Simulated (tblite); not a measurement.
C$_{4}$H$_{13}$BrSi$_{2}$: geometry relaxation (part 1 of 4)

System: C$_{4}$H$_{13}$BrSi$_{2}$.
Method: GFN2-xTB geometry optimisation, gas phase (tblite 0.8.0).

It belongs to a series of runs on one base structure; here: C replaced by Si.

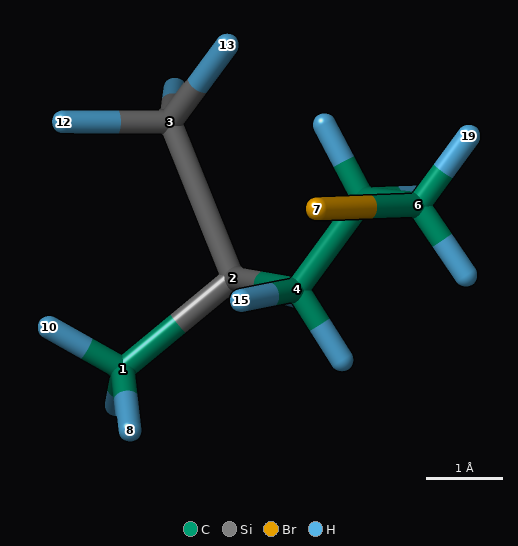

The starting structure (stick view, seen at a tilt; atoms are numbered from 1 in the order of the input).

### Input file
```
{"job": {"kind": "relax", "xc": "GFN2-xTB", "basis": "xTB"}, "charge": 0, "multiplicity": 1}
C     -1.006100    -2.413400    -0.972900
Si    -0.854100    -0.545800    -0.809300
Si    -2.176000     0.083600     0.857400
C      0.889600    -0.085300    -0.349300
C      0.913000     1.315100     0.153800
C      2.327000     1.740800     0.535200
Br     2.931800     0.575300     1.930200
H     -0.012500    -2.887600    -1.108000
H     -1.656900    -2.704200    -1.820900
H     -1.492600    -2.849300    -0.052600
H     -1.244200     0.094100    -2.061600
H     -2.376000    -1.046500     1.786500
H     -1.685400     1.243900     1.616900
H     -3.489900     0.493600     0.292400
H      1.324800    -0.808800     0.378200
H      1.494800    -0.196500    -1.259000
H      0.252800     1.517700     1.014900
H      0.591700     2.007400    -0.648900
H      2.323800     2.811600     0.904400
H      2.939200     1.664900    -0.390200
```

The first line tells a small driver script what to run in tblite; the rest is the geometry in Å.

Run on 1 CPU thread, shared host.

Command:
```bash
OMP_NUM_THREADS=1 python <driver script> task.json out
```

### The program's output
```
step      E/eV     max force
  0    -617.56941    1.813
  1    -617.74895    0.883
  2    -617.81504    0.457
  3    -617.85038    0.450
  4    -617.91567    0.504
  5    -617.95450    0.469
  6    -617.97721    0.302
  7    -617.98997    0.229
  8    -618.00126    0.278
  9    -618.01307    0.334
 10    -618.02358    0.281
 11    -618.03049    0.195
 12    -618.03527    0.182
 13    -618.03965    0.183
 14    -618.04327    0.144
 15    -618.04576    0.114
 16    -618.04792    0.120
 17    -618.05055    0.153
 18    -618.05349    0.166
 19    -618.05602    0.131
 20    -618.05800    0.092
 21    -618.05987    0.122
 22    -618.06185    0.139
 23    -618.06372    0.117
 24    -618.06516    0.081
 25    -618.06632    0.095
 26    -618.06760    0.115
 27    -618.06913    0.131
 28    -618.07078    0.108
 29    -618.07251    0.128
 30    -618.07457    0.181
 31    -618.07704    0.188
 32    -618.07951    0.139
 33    -618.08152    0.085
 34    -618.08292    0.086
 35    -618.08401    0.095
 36    -618.08509    0.078
 37    -618.08611    0.067
 38    -618.08704    0.069
 39    -618.08794    0.096
 40    -618.08880    0.096
 41    -618.08951    0.070
 42    -618.09005    0.049
 43    -618.09053    0.065
 44    -618.09112    0.083
 45    -618.09188    0.077
 46    -618.09274    0.069
 47    -618.09363    0.076
 48    -618.09452    0.065
 49    -618.09541    0.090
 50    -618.09637    0.087
 51    -618.09739    0.068
 52    -618.09838    0.086
 53    -618.09935    0.095
 54    -618.10031    0.065
 55    -618.10117    0.075
 56    -618.10181    0.069
 57    -618.10244    0.080
 58    -618.10314    0.063
 59    -618.10458    0.058
 60    -618.10542    0.063
 61    -618.10655    0.066
 62    -618.10718    0.057
 63    -618.10768    0.065
 64    -618.10807    0.057
 65    -618.10844    0.043
 66    -618.10885    0.038
 67    -618.10910    0.037
 68    -618.10953    0.072
 69    -618.11017    0.106
 70    -618.11108    0.114
 71    -618.11190    0.077
 72    -618.11246    0.064
 73    -618.11292    0.063
 74    -618.11345    0.078
 75    -618.11414    0.101
 76    -618.11494    0.068
 77    -618.11564    0.044
 78    -618.11585    0.037
 79    -618.11629    0.045
 80    -618.11664    0.034
 81    -618.11697    0.044
 82    -618.11722    0.044
 83    -618.11747    0.033
 84    -618.11775    0.031
 85    -618.11799    0.028
 86    -618.11814    0.028
 87    -618.11830    0.027
 88    -618.11851    0.029
 89    -618.11876    0.023
 90    -618.11897    0.027
 91    -618.11911    0.028
 92    -618.11920    0.027
 93    -618.11929    0.023
 94    -618.11938    0.021
 95    -618.11949    0.027
 96    -618.11958    0.025
 97    -618.11967    0.022
 98    -618.11977    0.022
 99    -618.11986    0.021
100    -618.11994    0.029
101    -618.12001    0.024
102    -618.12008    0.019
103    -618.12016    0.022
104    -618.12025    0.025
105    -618.12034    0.029
106    -618.12042    0.020
107    -618.12051    0.026
108    -618.12062    0.030
109    -618.12073    0.029
110    -618.12082    0.028
111    -618.12090    0.029
112    -618.12099    0.029
113    -618.12109    0.029
114    -618.12122    0.032
115    -618.12131    0.024
116    -618.12139    0.027
117    -618.12148    0.026
118    -618.12164    0.033
119    -618.12184    0.040
120    -618.12204    0.028
121    -618.12217    0.024
122    -618.12227    0.026
123    -618.12237    0.028
124    -618.12250    0.027
125    -618.12259    0.016
126    -618.12263    0.012
127    -618.12265    0.010
```

### Trajectory as extended XYZ (Å, eV, eV/Å), 41 of the 128 frames kept, from step=0 to step=127
```
20
Properties=species:S:1:pos:R:3:forces:R:3 step=0 energy=-617.56941
C    -1.0061   -2.4134   -0.9729   -0.2780  -1.2350   0.1670
Si   -0.8541   -0.5458   -0.8093   -0.3120  -0.5310  -0.7260
Si   -2.1760    0.0836    0.8574   -1.4540   0.4120   1.0010
C     0.8896   -0.0853   -0.3493    0.5930  -1.1030  -0.2230
C     0.9130    1.3151    0.1538    0.3360   1.4480   0.0830
C     2.3270    1.7408    0.5352   -0.3880   1.1850  -0.6300
Br    2.9318    0.5753    1.9302    0.5500   0.0960   0.2600
H    -0.0125   -2.8876   -1.1080   -0.7560   0.1140   0.0650
H    -1.6569   -2.7042   -1.8209    0.5140   0.1400   0.4880
H    -1.4926   -2.8493   -0.0526    0.6580   0.3560  -0.9550
H    -1.2442    0.0941   -2.0616    0.1120   0.1200  -0.3570
H    -2.3760   -1.0465    1.7865   -0.0790   0.2860  -0.0130
H    -1.6854    1.2439    1.6169   -0.2440  -0.1180   0.1010
H    -3.4899    0.4936    0.2924    0.2470  -0.1010   0.3250
H     1.3248   -0.8088    0.3782   -0.3610   0.5250  -0.3180
H     1.4948   -0.1965   -1.2590    0.2140   0.2560   0.2100
H     0.2528    1.5177    1.0149    0.2760  -0.4080  -0.3240
H     0.5917    2.0074   -0.6489   -0.0080  -0.2420   0.2060
H     2.3238    2.8116    0.9044    0.2460  -1.1460  -0.2480
H     2.9392    1.6649   -0.3902    0.1350  -0.0530   0.8870
20
Properties=species:S:1:pos:R:3:forces:R:3 step=3 energy=-617.85038
C    -1.0118   -2.4471   -0.9739    0.0540   0.2200  -0.1230
Si   -0.8773   -0.5693   -0.8261   -0.1860   0.1500   0.1200
Si   -2.2309    0.0972    0.8921    0.0380  -0.0390  -0.0420
C     0.8983   -0.0981   -0.3621   -0.2020   0.1790  -0.1870
C     0.9259    1.3437    0.1466   -0.1040  -0.2350  -0.2160
C     2.3142    1.7712    0.5143    0.1190  -0.2910   0.1680
Br    2.9626    0.5890    1.9391    0.2820   0.2580  -0.0040
H    -0.0401   -2.8930   -1.1068    0.1420  -0.2860  -0.0700
H    -1.6397   -2.7061   -1.8085   -0.1050  -0.2160  -0.2290
H    -1.4680   -2.8445   -0.0822   -0.0220  -0.2430   0.1790
H    -1.2367    0.1004   -2.0854    0.1180  -0.0290  -0.1660
H    -2.3845   -1.0346    1.7933   -0.1810   0.0110   0.2470
H    -1.7006    1.2411    1.6274   -0.1880   0.0410   0.1910
H    -3.4924    0.4926    0.3086   -0.4260   0.1070   0.0980
H     1.3123   -0.7909    0.3730   -0.0950   0.1310   0.0200
H     1.5162   -0.1839   -1.2547    0.2480   0.0980  -0.0010
H     0.2655    1.4964    1.0018    0.0720  -0.1870  -0.0540
H     0.5848    2.0044   -0.6492   -0.1340   0.1000  -0.1320
H     2.3400    2.7793    0.9006    0.1530   0.2520   0.1300
H     2.9572    1.6629   -0.3511    0.4170  -0.0200   0.0700
20
Properties=species:S:1:pos:R:3:forces:R:3 step=6 energy=-617.97721
C    -1.0107   -2.4565   -0.9914   -0.0200  -0.0820   0.0160
Si   -0.9207   -0.5659   -0.8303    0.2450   0.1470  -0.0990
Si   -2.2810    0.1045    0.9159    0.0820  -0.0610  -0.2070
C     0.8824   -0.0866   -0.4027    0.0980  -0.0170  -0.0040
C     0.9299    1.3413    0.1119    0.1320   0.0910   0.0980
C     2.3261    1.7657    0.5150    0.2240   0.0610   0.0400
Br    3.0340    0.6393    1.9495   -0.0080  -0.0100   0.0680
H    -0.0474   -2.9369   -1.1179    0.0910   0.0620  -0.1070
H    -1.6375   -2.7407   -1.8278   -0.0430  -0.0780  -0.0190
H    -1.4470   -2.8752   -0.0894   -0.0730  -0.0700  -0.0230
H    -1.2114    0.0989   -2.1297    0.0360  -0.1410   0.1160
H    -2.4229   -1.0199    1.8391   -0.1600   0.0620   0.1190
H    -1.7466    1.2442    1.6676   -0.1650  -0.0170   0.0760
H    -3.5597    0.5074    0.3434   -0.1920   0.0260   0.1670
H     1.2827   -0.7531    0.3684   -0.1160   0.0130  -0.0700
H     1.5689   -0.1597   -1.2509   -0.1420  -0.1050  -0.0610
H     0.2855    1.4485    0.9821   -0.0660   0.0240   0.0240
H     0.5607    2.0171   -0.6670    0.1130   0.0480   0.0840
H     2.3751    2.7795    0.9123   -0.1050   0.0300  -0.0840
H     3.0346    1.6586   -0.3012    0.0700   0.0180  -0.1320
20
Properties=species:S:1:pos:R:3:forces:R:3 step=10 energy=-618.02358
C    -1.0106   -2.4686   -0.9990    0.0270   0.0410  -0.0370
Si   -0.8994   -0.5629   -0.8408   -0.1580  -0.2020   0.1160
Si   -2.2941    0.0970    0.8940   -0.1380   0.0190   0.1020
C     0.8932   -0.0723   -0.4135   -0.0230  -0.0200   0.0310
C     0.9578    1.3514    0.1170    0.0020  -0.0730  -0.0320
C     2.3626    1.7718    0.5163   -0.0880  -0.0090  -0.0360
Br    3.0577    0.6562    1.9669   -0.0170   0.0370  -0.0080
H    -0.0393   -2.9365   -1.1422   -0.0380   0.0480  -0.0180
H    -1.6411   -2.7648   -1.8333    0.0280   0.0510   0.0240
H    -1.4505   -2.8978   -0.1005    0.0590   0.0110  -0.0520
H    -1.1971    0.0750   -2.1345   -0.0160  -0.0070  -0.0950
H    -2.4691   -0.9934    1.8698   -0.0640   0.1100  -0.1000
H    -1.8004    1.2357    1.6916   -0.0940  -0.0790  -0.0740
H    -3.6126    0.5133    0.3941    0.0670  -0.0660   0.0950
H     1.2569   -0.7464    0.3600    0.1150  -0.0910   0.0450
H     1.5642   -0.1733   -1.2677   -0.0040  -0.0220  -0.0310
H     0.2895    1.4392    0.9774    0.1610   0.0740   0.0100
H     0.5824    2.0337   -0.6528    0.1600   0.0870   0.0480
H     2.3722    2.7902    0.8998    0.0810   0.0510  -0.0340
H     3.0726    1.6631   -0.3056   -0.0610   0.0400   0.0450
20
Properties=species:S:1:pos:R:3:forces:R:3 step=13 energy=-618.03965
C    -1.0087   -2.4722   -1.0055   -0.0080  -0.0030  -0.0010
Si   -0.9074   -0.5770   -0.8347   -0.0520   0.1750   0.0130
Si   -2.3141    0.0956    0.8942    0.0360  -0.0110  -0.0360
C     0.8945   -0.0737   -0.4148   -0.0620  -0.1040   0.0160
C     0.9707    1.3498    0.1156   -0.0190  -0.0190  -0.0210
C     2.3703    1.7755    0.5146    0.0360  -0.0150   0.0520
Br    3.0661    0.6685    1.9735   -0.0110   0.0470  -0.0210
H    -0.0382   -2.9312   -1.1555    0.0650  -0.0140  -0.0220
H    -1.6401   -2.7690   -1.8346   -0.0330   0.0360  -0.0780
H    -1.4443   -2.9071   -0.1111    0.0400  -0.0460   0.0440
H    -1.1924    0.0613   -2.1439   -0.0080  -0.0690   0.0680
H    -2.4981   -0.9724    1.8740   -0.0650  -0.1040   0.0380
H    -1.8340    1.2252    1.6943    0.0220   0.0740  -0.0100
H    -3.6318    0.5087    0.4259   -0.1160  -0.0100  -0.0450
H     1.2596   -0.7524    0.3595    0.0960   0.0000  -0.0310
H     1.5597   -0.1818   -1.2767   -0.0630  -0.0050   0.0580
H     0.3096    1.4441    0.9780    0.0540   0.0450   0.0600
H     0.6106    2.0507   -0.6423    0.0480   0.0200  -0.0530
H     2.3805    2.7986    0.8894    0.0480   0.0040  -0.0160
H     3.0824    1.6693   -0.3029   -0.0080  -0.0020  -0.0140
20
Properties=species:S:1:pos:R:3:forces:R:3 step=16 energy=-618.04792
C    -1.0078   -2.4726   -1.0095    0.0080   0.0140   0.0010
Si   -0.9175   -0.5714   -0.8277    0.0500  -0.0570   0.0230
Si   -2.3245    0.0940    0.8934   -0.0980   0.0110   0.0680
C     0.8890   -0.0821   -0.4105    0.0300   0.0980   0.0540
C     0.9764    1.3469    0.1145    0.0390   0.0570   0.0500
C     2.3767    1.7755    0.5167    0.0320   0.0060  -0.0520
Br    3.0679    0.6791    1.9753    0.0330  -0.0030   0.0400
H    -0.0324   -2.9269   -1.1650   -0.0320   0.0400  -0.0220
H    -1.6420   -2.7643   -1.8422    0.0250   0.0400   0.0210
H    -1.4351   -2.9164   -0.1130    0.0440  -0.0210  -0.0300
H    -1.1926    0.0470   -2.1420   -0.0290   0.0000   0.0040
H    -2.5209   -0.9732    1.8771   -0.0290  -0.0620  -0.0060
H    -1.8482    1.2281    1.6918    0.0270   0.0520  -0.0220
H    -3.6523    0.5031    0.4369   -0.0420  -0.0220  -0.0490
H     1.2746   -0.7582    0.3566    0.0040   0.0090  -0.0100
H     1.5479   -0.1881   -1.2759   -0.0560  -0.0090  -0.0070
H     0.3275    1.4541    0.9854   -0.0270   0.0120  -0.0020
H     0.6331    2.0603   -0.6423   -0.0240  -0.0910  -0.0300
H     2.3904    2.8035    0.8814    0.0020  -0.0350  -0.0060
H     3.0844    1.6722   -0.3040    0.0430  -0.0400  -0.0270
20
Properties=species:S:1:pos:R:3:forces:R:3 step=19 energy=-618.05602
C    -1.0052   -2.4703   -1.0131    0.0340   0.0350   0.0120
Si   -0.9215   -0.5694   -0.8141   -0.0310  -0.0570   0.1140
Si   -2.3515    0.0938    0.9035   -0.0420  -0.0050   0.0370
C     0.8868   -0.0774   -0.3979    0.0140  -0.0030  -0.0130
C     0.9881    1.3527    0.1203    0.0010  -0.0400  -0.0120
C     2.3914    1.7756    0.5122    0.0190  -0.0160  -0.0100
Br    3.0776    0.6915    1.9838    0.0420  -0.0100   0.0140
H    -0.0292   -2.9168   -1.1802    0.0110   0.0340  -0.0430
H    -1.6407   -2.7524   -1.8483    0.0110   0.0270   0.0530
H    -1.4171   -2.9318   -0.1190   -0.0030  -0.0060  -0.0310
H    -1.1977    0.0308   -2.1373   -0.0160   0.0300   0.0230
H    -2.5514   -0.9870    1.8809   -0.0010   0.0550  -0.0570
H    -1.8588    1.2414    1.6854   -0.0480  -0.0650  -0.0580
H    -3.6848    0.4936    0.4382    0.0560  -0.0310  -0.0110
H     1.2909   -0.7606    0.3520   -0.0460   0.0220   0.0710
H     1.5257   -0.1944   -1.2755    0.0030   0.0530  -0.0560
H     0.3417    1.4671    0.9931   -0.0210   0.0370  -0.0400
H     0.6507    2.0541   -0.6494   -0.0580  -0.0400   0.0160
H     2.4033    2.8033    0.8723    0.0350   0.0330  -0.0030
H     3.0966    1.6669   -0.3100    0.0400  -0.0520  -0.0060
20
Properties=species:S:1:pos:R:3:forces:R:3 step=22 energy=-618.06185
C    -0.9991   -2.4657   -1.0136    0.0080  -0.0210   0.0170
Si   -0.9281   -0.5721   -0.7917   -0.0030   0.0910  -0.0300
Si   -2.3754    0.0924    0.9130    0.0750  -0.0370  -0.1090
C     0.8866   -0.0759   -0.3913   -0.0300  -0.0630  -0.0120
C     0.9971    1.3531    0.1227   -0.0140  -0.0040  -0.0250
C     2.4047    1.7746    0.5077   -0.0100  -0.0070   0.0190
Br    3.0916    0.6998    1.9916    0.0110   0.0110  -0.0330
H    -0.0245   -2.9050   -1.1978    0.0590   0.0200  -0.0290
H    -1.6387   -2.7401   -1.8459   -0.0280   0.0230  -0.0050
H    -1.4041   -2.9445   -0.1272    0.0010  -0.0240   0.0270
H    -1.2030    0.0228   -2.1271    0.0000   0.0040   0.1390
H    -2.5744   -0.9907    1.8783   -0.0170  -0.0060   0.0390
H    -1.8737    1.2430    1.6744   -0.0400  -0.0070   0.0120
H    -3.7026    0.4829    0.4370   -0.0130  -0.0010  -0.0310
H     1.2951   -0.7579    0.3581   -0.0210   0.0160   0.0220
H     1.5104   -0.1910   -1.2818    0.0000   0.0250   0.0220
H     0.3489    1.4806    0.9925    0.0080   0.0090  -0.0140
H     0.6541    2.0440   -0.6527   -0.0200   0.0270   0.0010
H     2.4182    2.8055    0.8642    0.0470  -0.0220  -0.0440
H     3.1116    1.6550   -0.3136   -0.0130  -0.0340   0.0330
```

Time and hardware: the GFN2-xTB geometry optimisation behind this (20 atoms in its input) took 1.2 s on one thread of Arm Neoverse V1, with a peak memory of 0.18 GiB. The machine was shared with other jobs.
